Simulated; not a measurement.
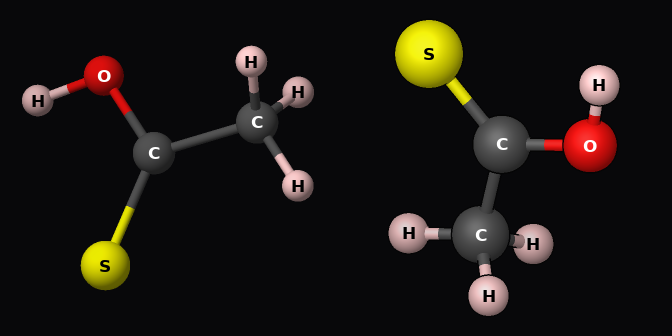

Two views of one molecule.

Computed geometry: PBE0-D4/def2-TZVP optimisation. No frequency run is at hand to confirm it as a minimum.

Count the atoms of each element.

Answer. C₂H₄OS, 8 atoms: 2 carbon, 4 hydrogen, 1 oxygen and 1 sulfur.

How many sets of symmetry-equivalent atoms are there?

Answer. 7: 1 C, 1 C, 1 O, 1 S, 2 H, 1 H, 1 H.

Count the bonded pairs by element.

Answer. 3 C–H, 1 C–C, 1 C–O, 1 O–H, 1 C–S. Sticks follow a distance rule.

Give the symmetry (Schoenflies symbol).

Answer. Cs.

The parts below concern this one geometry. Atoms keep their numbers from picture to picture.

## Dipole moment

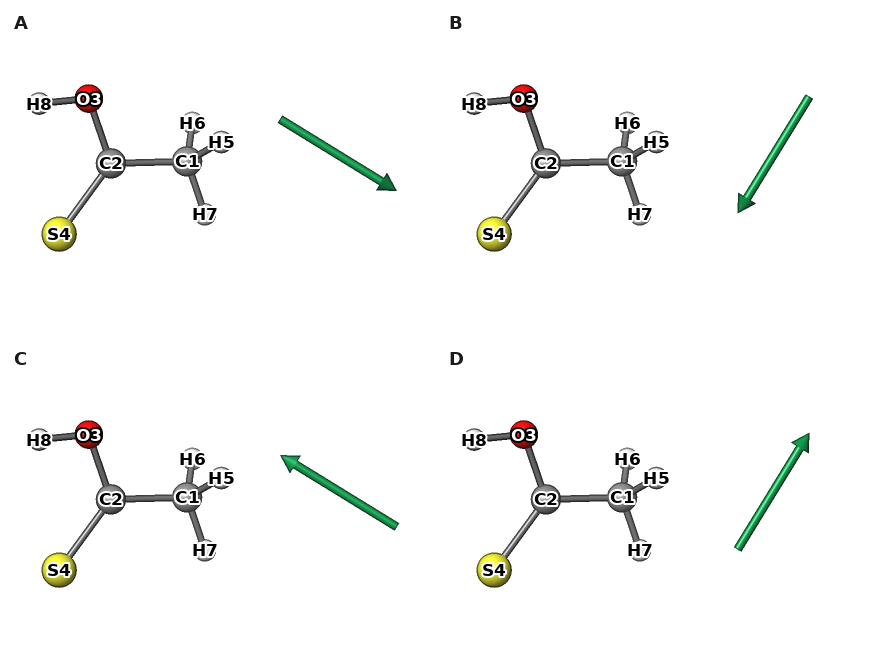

The same molecule four times, each with an arrow. No frequency run is at hand to confirm it as a minimum. Properties computed with RKS PBE0-D4/def2-TZVP.

Which arrow points along the dipole moment, from the negative to the positive end?

Answer. D. The dipole moment is 1.93 D; it points from the side of S4 to the side of H5, H6 (the outermost atoms at the two ends).

## Charges

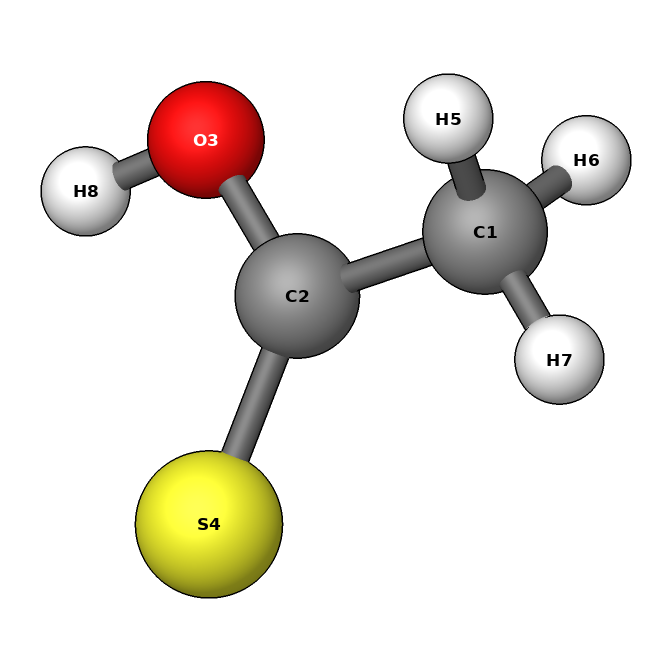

The questions are on Mulliken charges. No frequency run is at hand to confirm it as a minimum. Properties computed with RKS PBE0-D4/def2-TZVP.

Which atom carries the highest charge (most positive or least negative)?

Answer. H8 (0.32 e).

And the lowest?

Answer. C1 (−0.33 e).

Give the Mulliken charges atom by atom.

| atom | value (e) |
| --- | --- |
| C1 | −0.33 |
| C2 | 0.17 |
| O3 | −0.32 |
| S4 | −0.28 |
| H5 | 0.15 |
| H6 | 0.15 |
| H7 | 0.15 |
| H8 | 0.32 |

## Electronic properties

No frequency run is at hand to confirm it as a minimum. Method: RKS PBE0-D4/def2-TZVPP.

Predict the main results.

- HOMO energy (Kohn–Sham orbital): −6.73 eV
- LUMO energy (Kohn–Sham orbital): −1.42 eV
- HOMO–LUMO gap: 5.30 eV
- dispersion correction: −11.7 kJ/mol

Mulliken values depend strongly on the basis set and can even reverse the polarity of a bond.

Wall time of the runs with 8 atoms in the input: PBE0-D4/def2-TZVPP, 2.9 s; PBE0-D4/def2-TZVP, 23 s. They ran on 2 threads of Arm Neoverse V1. Launch command: `dft run in.yaml --threads 2 --pin off --events-out ev --progress --plain --max-ram 4352MiB`. This isn't a like-for-like benchmark. The hosts were shared, so the times are rough. The program was a development build.
